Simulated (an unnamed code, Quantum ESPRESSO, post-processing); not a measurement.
# honeycomb PN, layer by layer, part 3 of 7

What does each added layer of honeycomb PN bring in screening, and what does it do to the gap?

Quantum ESPRESSO 7.5; plane-wave DFT, PBE, GBRV ultrasoft pseudopotentials; geometry by the unnamed code with PAW datasets.

So far. Step 3 (SCF with pw.x, 1 layer: no field): The run needed 11 iterations to bring the estimated error under 1e-09 Ry; the largest force on any atom, held or free, is 0.02 eV/Å. Step 6 (Electrostatic potential, 1 layer): The slope in the vacuum is 0.100 eV/Å for an applied 0.10 V/Å, as it should be.

## 7. Bands along a path, 1 layer: no field

The density is frozen and the levels are solved along a path.

n1.f0.bands.in reads:

```
&control
  prefix = 'n1.f0.bands'
  outdir = './out'
  pseudo_dir = './pseudo'
  calculation = 'bands'
  tefield = .true.
  dipfield = .true.
/
&system
  ibrav = 0
  nat = 2
  ntyp = 2
  ecutwfc = 40
  ecutrho = 200
  occupations = 'smearing'
  smearing = 'fd'
  degauss = 0.004
  edir = 3
  emaxpos = 0.97
  eopreg = 0.04
  eamp = 0.0
  nbnd = 9
/
&electrons
  conv_thr = 1e-07
  mixing_beta = 0.4
  electron_maxstep = 120
  mixing_mode = 'local-TF'
/
ATOMIC_SPECIES
  N   14.0070  n_pbe_v1.2.uspp.F.UPF
  P   30.9738  p_pbe_v1.5.uspp.F.UPF
CELL_PARAMETERS angstrom
  2.72801635451678 -0.00000000000000 -0.00000000000000
  -1.36400817725839 2.36253146495095 -0.00000000000000
  -0.00000000000000 -0.00000000000000 17.86000000000000
ATOMIC_POSITIONS crystal
  N   0.666666666667 0.333333333333 0.475724596647
  P   0.333333333333 0.666666666667 0.524275403353
K_POINTS crystal_b
4
  0.0000000000 0.0000000000 0.0000000000 12
  0.5000000000 0.0000000000 0.0000000000 12
  0.3333333333 0.3333333333 0.0000000000 12
  0.0000000000 0.0000000000 0.0000000000 1
```

Launch:

```sh
cp -r out/n1.f0.save out/n1.f0.bands.save
cp out/n1.f0.xml out/n1.f0.bands.xml
OMP_NUM_THREADS=1 mpirun -n 2 pw.x -nk 2 -in n1.f0.bands.in > n1.f0.bands.out
```

What it wrote:

```text
[banner, memory and clock lines left out]
Program PWSCF v.7.5 starts

          URL

     Presently no symmetry can be used with electric field

     Atomic positions and unit cell read from directory:
     ./out/n1.f0.bands.save/

     G-vector sticks info

     bravais-lattice index     =            0
     lattice parameter (alat)  =       5.1552  a.u.
     unit-cell volume          =     776.7882 (a.u.)^3
     number of atoms/cell      =            2
     number of atomic types    =            2
     number of electrons       =        10.00
     number of Kohn-Sham states=            9
     kinetic-energy cutoff     =      40.0000  Ry
     charge density cutoff     =     200.0000  Ry
     Exchange-correlation=  SLA  PW   PBX  PBC
                           (   1   4   3   4   0   0   0)

     celldm(1)=   5.155204  celldm(2)=   0.000000  celldm(3)=   0.000000
     celldm(4)=   0.000000  celldm(5)=   0.000000  celldm(6)=   0.000000

     crystal axes: (cart. coord. in units of alat)
               a(1) = (   1.000000  -0.000000  -0.000000 )
               a(2) = (  -0.500000   0.866025  -0.000000 )
               a(3) = (  -0.000000  -0.000000   6.546882 )

     reciprocal axes: (cart. coord. in units 2 pi/alat)
               b(1) = (  1.000000  0.577350  0.000000 )
               b(2) = (  0.000000  1.154701  0.000000 )
               b(3) = (  0.000000  0.000000  0.152744 )

     PseudoPot. # 1 for N  read from file:
     ./pseudo/n_pbe_v1.2.uspp.F.UPF
     Pseudo is Ultrasoft + core correction, Zval =  5.0
     Generated by new atomic code, or converted to UPF format
     Using radial grid of  729 points,  4 beta functions with:
                l(1) =   0
                l(2) =   0
                l(3) =   1
                l(4) =   1
     Q(r) pseudized with  8 coefficients,  rinner =    0.900   0.900   0.900

     PseudoPot. # 2 for P  read from file:
     ./pseudo/p_pbe_v1.5.uspp.F.UPF
     Pseudo is Ultrasoft + core correction, Zval =  5.0
     Generated by new atomic code, or converted to UPF format
     Using radial grid of  903 points,  6 beta functions with:
                l(1) =   0
                l(2) =   0
                l(3) =   1
                l(4) =   1
                l(5) =   2
                l(6) =   2
     Q(r) pseudized with  8 coefficients,  rinner =    1.300   1.300   1.300
                                                       1.300   1.300

     atomic species   valence    mass     pseudopotential
     N                 5.00    14.00700     N ( 1.00)
     P                 5.00    30.97380     P ( 1.00)

     No symmetry found

   Cartesian axes

     site n.     atom                  positions (alat units)
         1        N      tau(   1) = (   0.5000000   0.2886751   3.1145126  )
         2        P      tau(   2) = (  -0.0000000   0.5773503   3.4323690  )

     number of k points=    37  Fermi-Dirac smearing, width (Ry)=  0.0040
                       cart. coord. in units 2pi/alat
        k(    1) = (   0.0000000   0.0000000   0.0000000), wk =   0.0540541
        k(    2) = (   0.0416667   0.0240563   0.0000000), wk =   0.0540541
        k(    3) = (   0.0833333   0.0481125   0.0000000), wk =   0.0540541
        k(    4) = (   0.1250000   0.0721688   0.0000000), wk =   0.0540541
        k(    5) = (   0.1666667   0.0962250   0.0000000), wk =   0.0540541
        k(    6) = (   0.2083333   0.1202813   0.0000000), wk =   0.0540541
        k(    7) = (   0.2500000   0.1443376   0.0000000), wk =   0.0540541
        k(    8) = (   0.2916667   0.1683938   0.0000000), wk =   0.0540541
        k(    9) = (   0.3333333   0.1924501   0.0000000), wk =   0.0540541
        k(   10) = (   0.3750000   0.2165064   0.0000000), wk =   0.0540541
        k(   11) = (   0.4166667   0.2405626   0.0000000), wk =   0.0540541
        k(   12) = (   0.4583333   0.2646189   0.0000000), wk =   0.0540541
        k(   13) = (   0.5000000   0.2886751   0.0000000), wk =   0.0540541
        k(   14) = (   0.4861111   0.3127314   0.0000000), wk =   0.0540541
        k(   15) = (   0.4722222   0.3367877   0.0000000), wk =   0.0540541
        k(   16) = (   0.4583333   0.3608439   0.0000000), wk =   0.0540541
        k(   17) = (   0.4444444   0.3849002   0.0000000), wk =   0.0540541
        k(   18) = (   0.4305556   0.4089564   0.0000000), wk =   0.0540541
        k(   19) = (   0.4166667   0.4330127   0.0000000), wk =   0.0540541
        k(   20) = (   0.4027778   0.4570690   0.0000000), wk =   0.0540541
        k(   21) = (   0.3888889   0.4811252   0.0000000), wk =   0.0540541
        k(   22) = (   0.3750000   0.5051815   0.0000000), wk =   0.0540541
        k(   23) = (   0.3611111   0.5292377   0.0000000), wk =   0.0540541
        k(   24) = (   0.3472222   0.5532940   0.0000000), wk =   0.0540541
        k(   25) = (   0.3333333   0.5773503   0.0000000), wk =   0.0540541
        k(   26) = (   0.3055556   0.5292377   0.0000000), wk =   0.0540541
        k(   27) = (   0.2777778   0.4811252   0.0000000), wk =   0.0540541
        k(   28) = (   0.2500000   0.4330127   0.0000000), wk =   0.0540541
        k(   29) = (   0.2222222   0.3849002   0.0000000), wk =   0.0540541
        k(   30) = (   0.1944444   0.3367877   0.0000000), wk =   0.0540541
        k(   31) = (   0.1666667   0.2886751   0.0000000), wk =   0.0540541
        k(   32) = (   0.1388889   0.2405626   0.0000000), wk =   0.0540541
        k(   33) = (   0.1111111   0.1924501   0.0000000), wk =   0.0540541
        k(   34) = (   0.0833333   0.1443376   0.0000000), wk =   0.0540541
        k(   35) = (   0.0555556   0.0962250   0.0000000), wk =   0.0540541
        k(   36) = (   0.0277778   0.0481125   0.0000000), wk =   0.0540541
        k(   37) = (   0.0000000   0.0000000   0.0000000), wk =   0.0540541

     Dense  grid:    37153 G-vectors     FFT dimensions: (  24,  24, 160)

     Smooth grid:    26601 G-vectors     FFT dimensions: (  24,  24, 135)

     The potential is recalculated from file :
     ./out/n1.f0.bands.save/charge-density

     negative rho (up, down):  2.179E-04 0.000E+00

     Adding external electric field

     Computed dipole along edir(3) :
        Dipole                0.0511 Ry au,          0.1299 Debye
        Dipole field          0.0008 Ry au,

        Potential amp.       -0.0536 Ry
        Total length         32.4005 bohr

     Starting wfcs are    8 randomized atomic wfcs +    1 random wfcs

     Band Structure Calculation
     Davidson diagonalization with overlap

     ethr =  1.00E-09,  avg # of iterations = 60.3

     End of band structure calculation

          k = 0.0000 0.0000 0.0000 (  3319 PWs)   bands (ev):

   -23.5702 -11.8407  -6.3660  -6.3660  -4.7499   0.6945   2.2736   2.7715
     2.7715

          k = 0.0417 0.0241 0.0000 (  3311 PWs)   bands (ev):

   -23.5346 -11.8090  -6.5856  -6.4147  -4.7005   0.8228   2.3195   2.6437
     2.8356

          k = 0.0833 0.0481 0.0000 (  3299 PWs)   bands (ev):

   -23.4282 -11.7163  -7.1554  -6.5529  -4.5907   1.1179   2.2450   2.5888
     3.0128

          k = 0.1250 0.0722 0.0000 (  3289 PWs)   bands (ev):

   -23.2521 -11.5719  -7.9282  -6.7605  -4.4600   1.2351   2.0646   2.8810
     3.2616

          k = 0.1667 0.0962 0.0000 (  3289 PWs)   bands (ev):

   -23.0085 -11.4042  -8.7779  -7.0120  -4.3217   0.8266   2.2902   3.2800
     3.5253

          k = 0.2083 0.1203 0.0000 (  3293 PWs)   bands (ev):

   -22.7011 -11.3159  -9.5398  -7.2821  -4.1882   0.2352   2.5871   3.6752
     3.7493

          k = 0.2500 0.1443 0.0000 (  3313 PWs)   bands (ev):

   -22.3351 -11.6054  -9.8754  -7.5499  -4.0823  -0.3795   2.7380   3.8996
     4.0192

          k = 0.2917 0.1684 0.0000 (  3323 PWs)   bands (ev):

   -21.9196 -12.3286  -9.7007  -7.7985  -4.0410  -0.9625   2.6594   3.9719
     4.4480

          k = 0.3333 0.1925 0.0000 (  3337 PWs)   bands (ev):

   -21.4689 -13.1716  -9.3083  -8.0157  -4.1156  -1.4619   2.4651   3.9844
     4.9904

          k = 0.3750 0.2165 0.0000 (  3341 PWs)   bands (ev):

   -21.0079 -13.9798  -8.8343  -8.1925  -4.3473  -1.8255   2.2853   3.9633
     5.5424

          k = 0.4167 0.2406 0.0000 (  3343 PWs)   bands (ev):

   -20.5803 -14.6698  -8.3469  -8.3228  -4.7092  -2.0415   2.1695   3.9317
     5.9225

          k = 0.4583 0.2646 0.0000 (  3351 PWs)   bands (ev):

   -20.2587 -15.1533  -8.4025  -7.9367  -5.0747  -2.1457   2.1142   3.9063
     6.0813

          k = 0.5000 0.2887 0.0000 (  3350 PWs)   bands (ev):

   -20.1353 -15.3313  -8.4293  -7.7621  -5.2402  -2.1760   2.0992   3.8968
     6.1190

          k = 0.4861 0.3127 0.0000 (  3340 PWs)   bands (ev):

   -20.1275 -15.3212  -8.5273  -7.7323  -5.2328  -2.1205   2.1364   3.8363
     6.1392

          k = 0.4722 0.3368 0.0000 (  3324 PWs)   bands (ev):

   -20.1041 -15.2913  -8.7841  -7.6679  -5.2112  -1.9701   2.2502   3.6682
     6.1959

          k = 0.4583 0.3608 0.0000 (  3322 PWs)   bands (ev):

   -20.0659 -15.2422  -9.1455  -7.5926  -5.1769  -1.7661   2.4456   3.4263
     6.2821

          k = 0.4444 0.3849 0.0000 (  3326 PWs)   bands (ev):

   -20.0139 -15.1751  -9.5722  -7.5102  -5.1319  -1.5582   2.7200   3.1580
     6.3925

          k = 0.4306 0.4090 0.0000 (  3320 PWs)   bands (ev):

   -19.9498 -15.0919 -10.0336  -7.4196  -5.0790  -1.3906   2.8138   3.1601
     6.5249

          k = 0.4167 0.4330 0.0000 (  3314 PWs)   bands (ev):

   -19.8760 -14.9956 -10.5044  -7.3202  -5.0219  -1.2917   2.5814   3.5982
     6.6799

          k = 0.4028 0.4571 0.0000 (  3311 PWs)   bands (ev):

   -19.7956 -14.8908 -10.9622  -7.2133  -4.9656  -1.2705   2.3801   4.1120
     6.8599

          k = 0.3889 0.4811 0.0000 (  3297 PWs)   bands (ev):

   -19.7131 -14.7842 -11.3856  -7.1022  -4.9162  -1.3166   2.2353   4.6448
     7.0715

          k = 0.3750 0.5052 0.0000 (  3299 PWs)   bands (ev):

   -19.6342 -14.6860 -11.7517  -6.9928  -4.8801  -1.4043   2.1453   5.1383
     7.3267

          k = 0.3611 0.5292 0.0000 (  3297 PWs)   bands (ev):

   -19.5661 -14.6089 -12.0354  -6.8944  -4.8620  -1.5002   2.0987   5.5236
     7.6326

          k = 0.3472 0.5533 0.0000 (  3299 PWs)   bands (ev):

   -19.5179 -14.5640 -12.2130  -6.8211  -4.8604  -1.5729   2.0806   5.7500
     7.9350

          k = 0.3333 0.5774 0.0000 (  3285 PWs)   bands (ev):

   -19.4995 -14.5520 -12.2718  -6.7920  -4.8641  -1.6001   2.0771   5.8177
     8.0614

          k = 0.3056 0.5292 0.0000 (  3303 PWs)   bands (ev):

   -19.5898 -14.5450 -12.0733  -6.9396  -4.8092  -1.4892   2.0750   5.6365
     7.7042

          k = 0.2778 0.4811 0.0000 (  3317 PWs)   bands (ev):

   -19.8770 -14.3898 -11.5971  -7.3694  -4.6135  -1.1963   2.0541   5.2668
     6.9666

          k = 0.2500 0.4330 0.0000 (  3313 PWs)   bands (ev):

   -20.3266 -14.0032 -10.9717  -7.9551  -4.3497  -0.8048   2.0410   4.8410
     6.2272

          k = 0.2222 0.3849 0.0000 (  3297 PWs)   bands (ev):

   -20.8629 -13.4155 -10.2674  -8.5720  -4.1205  -0.3881   2.0999   4.3779
     5.6116

          k = 0.1944 0.3368 0.0000 (  3313 PWs)   bands (ev):

   -21.4182 -12.6925  -9.5584  -9.1100  -3.9931   0.0098   2.2747   3.8619
     5.0984

          k = 0.1667 0.2887 0.0000 (  3303 PWs)   bands (ev):

   -21.9470 -11.9309  -9.6209  -8.7453  -3.9870   0.3839   2.5300   3.3287
     4.5797

          k = 0.1389 0.2406 0.0000 (  3303 PWs)   bands (ev):

   -22.4217 -11.3715  -9.6892  -8.0623  -4.0788   0.7601   2.6180   2.9598
     4.0944

          k = 0.1111 0.1925 0.0000 (  3319 PWs)   bands (ev):

   -22.8253 -11.3118  -9.1357  -7.4593  -4.2264   1.1700   2.2158   2.9375
     3.7247

          k = 0.0833 0.1443 0.0000 (  3295 PWs)   bands (ev):

   -23.1472 -11.4926  -8.2558  -6.9769  -4.3918   1.5543   1.8387   2.7769
     3.3886

          k = 0.0556 0.0962 0.0000 (  3297 PWs)   bands (ev):

   -23.3811 -11.6764  -7.3616  -6.6338  -4.5506   1.2518   2.1645   2.5612
     3.0835

          k = 0.0278 0.0481 0.0000 (  3305 PWs)   bands (ev):

   -23.5228 -11.7985  -6.6533  -6.4321  -4.6860   0.8629   2.3335   2.6053
     2.8583

          k = 0.0000 0.0000 0.0000 (  3319 PWs)   bands (ev):

   -23.5702 -11.8407  -6.3660  -6.3660  -4.7499   0.6945   2.2736   2.7715
     2.7715

     XML data file, pseudopotentials, collected wavefunctions

```

This step gave:

```
dipole along the normal              : 0.02704 e·Å
valence top, on the run's zero       : -3.987 eV
conduction bottom, on the run's zero : -2.176 eV
gap by band count                    : 1.811 eV
```

Band numbers count within the set of bands kept for display. Electronic bands along the path, in eV, zero at the highest filled level of the SCF mesh; v1 is the highest filled band, c1 the lowest empty one:

```
point      v4     v3     v2     v1    c1    c2    c3     c4
    Γ   -7.85  -2.38  -2.38  -0.76  4.68  6.26  6.76   6.76
    M  -11.34  -4.44  -3.78  -1.25  1.81  6.09  7.88  10.11
    K  -10.57  -8.28  -2.81  -0.88  2.39  6.06  9.80  12.05
    Γ   -7.85  -2.38  -2.38  -0.76  4.68  6.26  6.76   6.76
```

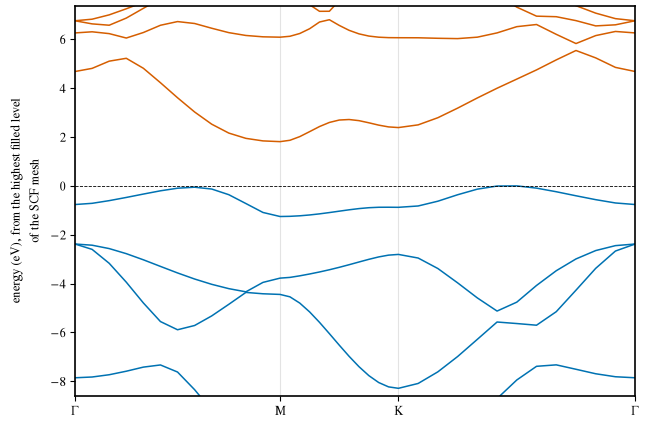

Electronic bands along the path; lines of filled and empty bands in two colours.

Along this path the valence top lies between K and Γ and the conduction bottom at M.

## 8. Polarisability from the dipole between 0 and 0.1 V/A, 1 layer

This step gave:

```
change of slope in the vacuum : 0.09999 eV/Å
polarisability a cell         : 1.514 Å³
sheet polarisability 4πα/A    : 2.952 Å
```

Table of change of the potential energy, second field less first by z:

| z (Å) | change of the potential energy, second field less first (eV) |
| --- | --- |
| 0 | -0.398 |
| 1 | -0.671 |
| 2 | -0.571 |
| 3 | -0.471 |
| 4 | -0.371 |
| 5 | -0.271 |
| 6 | -0.171 |
| 7 | -0.0770 |
| 8 | -0.0149 |
| 9 | 3.1e-4 |
| 10 | 0.0106 |
| 11 | 0.0506 |
| 12 | 0.137 |
| 13 | 0.235 |
| 14 | 0.335 |
| 15 | 0.435 |
| 16 | 0.535 |
| 17 | 0.635 |

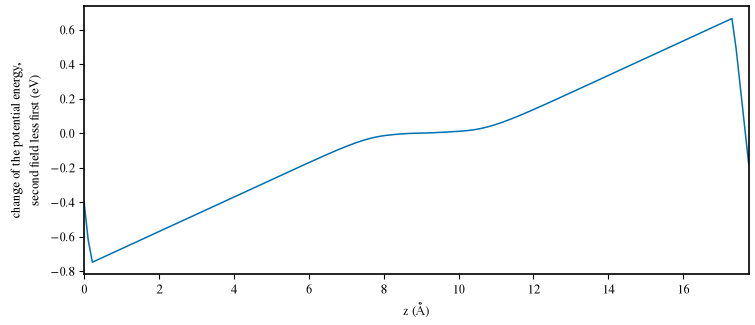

Change of the potential energy, second field less first against z.

(Continued in part 4 of 7.)

[Logs are printed without paths, hosts, clocks, repeated set-up lines and the standing remarks that a program may print on its own settings, such as how far it seeks lower states.]

[Hosts, paths, dates, database ids (printed as entryN), source tags and the programs' standing remarks are cut or masked in the printed files.]

[Maps of the electrostatic potential energy from the unnamed code leave out the sawtooth potential of an applied field or a dipole correction, so their vacuum need not be flat; planar profiles and work functions include it.]
